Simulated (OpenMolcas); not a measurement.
**doublet SiH2Cl: a chain of runs**

Wanted: a single-point energy (ROHF/STO-3G), then a single-point energy (FCI/STO-3G) of doublet SiH2Cl. 

Program for the calculation: OpenMolcas 26.06.

4 further runs of the same task are left out: 1 for a known fault of the program, 3 set aside as unsound or not needed.

**1. The molecule**

SiH2Cl: 4 atoms, total charge 0, spin state doublet. As SMILES of the parent species, `[SiH2-]Cl`. The coordinates come from a GFN2-xTB relaxation. That shape belongs to the parent species and isn't relaxed for this state.

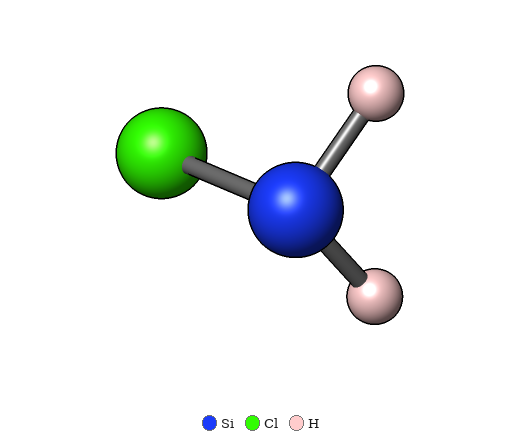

The structure, seen from a chosen angle (silicon blue, chlorine green, hydrogen pink).

**2. The energy at ROHF/STO-3G (run 1)**

The input, struct.xyz:

```xyz
4

Si    -0.487890     0.431230     0.253920
Cl     1.672110    -0.122480     0.774530
H     -0.971070    -0.977580     0.165380
H     -0.213160     0.668840    -1.193830
```

The input, step1.inp:

```
&GATEWAY
  BasLib = $CurrDir
  Coord = struct.xyz
  Basis = STO-3G
  Group = NoSym

&SEWARD

&SCF
  UHF
  Spin = 2
  PrOrbitals = 1 1

&RASSCF
  FileOrb = $Project.UnaOrb
  Spin = 2
  Nactel = 1 0 0
  Inactive = 16
  Ras2 = 1
  OutOrbitals = Canonical
  OrbListing = Nothing
```

The basis set STO-3G is read from a file made from the Basis Set Exchange's data (not shown).

Launch:

```console
$ export MOLCAS_MEM=1860
$ pymolcas step1.inp > step1.log
```

The log of the run:

```text
--- Start Module: gateway ---
[...]
--- Stop Module: gateway /rc=_RC_ALL_IS_WELL_ ---
[...]
      Basis functions           20
[...]
--- Start Module: scf ---
[...]
       Convergence after  10 Iterations
[...]
::    Total SCF energy                               -741.3185000469
[...]
      Total spin, S                                     0.5009304531
[...]
--- Stop Module: scf /rc=_RC_ALL_IS_WELL_ ---
--- Start Module: rasscf ---
[...]
      Number of active orbitals                  1
[...]
      Spin quantum number                      0.5
[...]
      Active orbitals                            1
[...]
      Number of CSFs                             1
[...]
      Number of root(s) required                 1
[...]
      Convergence after  7 iterations
[...]
      printout of CI-coefficients larger than  0.05 for root  1
      energy=    -741.318115
      conf/sym  1     Coeff  Weight
             1  u   1.00000 1.00000
      Natural orbitals and occupation numbers for root  1
      sym 1:   1.000000
      ************************************************************************************************************************
      *                                                    Final results                                                     *
[...]
::    RASSCF root number  1 Total energy:   -741.31811452
[...]
      Total electronic charge=   33.000000
      Total            charge=   -0.000000
[...]
      Dipole Moment (debye):
      Origin of the operator (angstrom)=    0.6716    0.1150    0.5103
                   X= -4.4011E+00               Y=  1.7989E+00               Z= -2.4313E-01           Total=  4.7608E+00
      Quadrupole Moment (debye*angstrom):
[...]
--- Stop Module: rasscf /rc=_RC_ALL_IS_WELL_ ---
[...]
```

It took 1.9 s on 1 thread of Arm Neoverse V2, shared host; peak memory 0.37 GiB.

**3. The energy at FCI/STO-3G (run 2)**

struct.xyz is that of step 2.

The input, step2.inp:

```
>>> EXPORT MOLCAS_PRINT=2

&GATEWAY
  BASLIB
  $CurrDir
  COORD
  struct.xyz
  BASIS
  STO-3G
  GROUP
  NoSym

&SEWARD

&RASSCF
  FILEORB
  $CurrDir/step1.RasOrb
  SPIN
  2
  NACTEL
  13 0 0
  INACTIVE
  10
  RAS2
  10
  CIROOT
  3 3 1
  ORBLISTING
  Nothing
  CIONLY
```

The basis set STO-3G is read from a file made from the Basis Set Exchange's data (not shown).

Launch:

```console
$ export MOLCAS_MEM=1860
$ pymolcas step2.inp > step2.log
```

The log of the run:

```text
--- Start Module: gateway ---
[...]
--- Stop Module: gateway /rc=_RC_ALL_IS_WELL_ ---
--- Start Module: seward ---
[...]
      Basis functions           20
--- Stop Module: seward /rc=_RC_ALL_IS_WELL_ ---
--- Start Module: rasscf ---
[...]
      Number of active orbitals                 10
[...]
      Spin quantum number                      0.5
[...]
      Active orbitals                           10
[...]
      Number of CSFs                         13860
[...]
      Number of root(s) required                 3
[...]
      printout of CI-coefficients larger than  0.05 for root  1
      energy=    -741.375342
      conf/sym  1111111111     Coeff  Weight
             1  222222u000   0.97096 0.94276
           892  222022u200   0.08465 0.00717
          1203  220222u020   0.06890 0.00475
          1246  220222u002   0.05054 0.00255
          1269  2ud22220u0  -0.05052 0.00255
          1309  2ud222u0ud  -0.06368 0.00406
[...]
      Natural orbitals and occupation numbers for root  1
      sym 1:   1.999717   1.978900   1.961526   1.963853   1.994949   1.999226   1.007463   0.034651   0.031003   0.028712
      Natural orbitals and occupation numbers for root  2
      sym 1:   1.999668   1.988323   1.953844   1.972064   1.999739   1.022878   1.953145   0.042469   0.036214   0.031656
      Natural orbitals and occupation numbers for root  3
      sym 1:   1.999523   1.990564   1.969023   1.979170   1.015493   1.999848   1.941556   0.041442   0.034005   0.029377
      ************************************************************************************************************************
      *                                                    Final results                                                     *
[...]
::    RASSCF root number  1 Total energy:   -741.37534158
::    RASSCF root number  2 Total energy:   -741.24236865
::    RASSCF root number  3 Total energy:   -741.22914887
[...]
      Total electronic charge=   33.000000
      Total            charge=   -0.000000
[...]
      Dipole Moment (debye):
      Origin of the operator (angstrom)=    0.6716    0.1150    0.5103
                   X=  2.0644E+00               Y= -5.2747E-01               Z=  5.0583E-01           Total=  2.1899E+00
      Quadrupole Moment (debye*angstrom):
[...]
--- Stop Module: rasscf /rc=_RC_ALL_IS_WELL_ ---
[...]
```

Wall time 3.9 s (1 thread of Arm Neoverse V2, shared host); peak memory 0.37 GiB.

The roots found:

```tsv
excited state	energy (eV)
1	3.618
2	3.978
```

**4. Results**

```
                                                            quantity          value
                                    run 1, ROHF/STO-3G: total energy  -741.31811 Eh
                                   run 1, ROHF/STO-3G: dipole moment         4.76 D
                                     run 2, FCI/STO-3G: total energy  -741.37534 Eh
run 2, FCI/STO-3G: lowest excitation energy within this active space        3.62 eV
```

What this shows: Mulliken charges (run 1, ROHF/STO-3G) run from -0.45 on Cl2 to +0.69 on Si1. Excitation energies in a minimal basis are rough.
